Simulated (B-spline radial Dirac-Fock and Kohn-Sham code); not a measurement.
Neutral bohrium. Computed with a B-spline radial code: Dirac partial waves in the static Dirac–Fock field with Furness–McCarthy exchange, no polarisation or absorption.

Before looking at the plot, say what to expect. Its caption: Differential cross section for elastic electron scattering against angle at 51.4 keV, computed at the marked angles.

At 51.4 keV the cross section is 683 bohr²/sr at 0°, 9.5 × 10⁻⁴ at 90° and 0.0010 at 180°, with a minimum near 105°; the integral is 1.62 bohr².

The result:

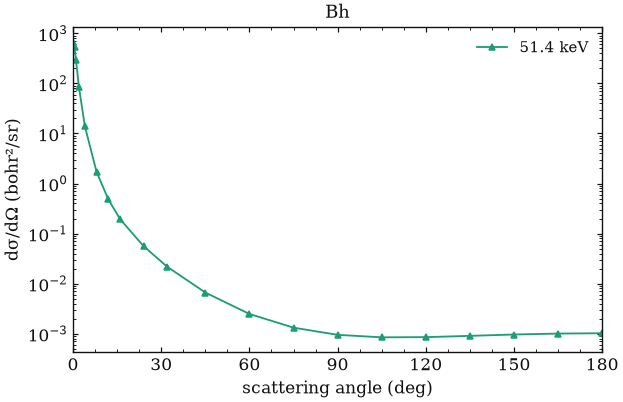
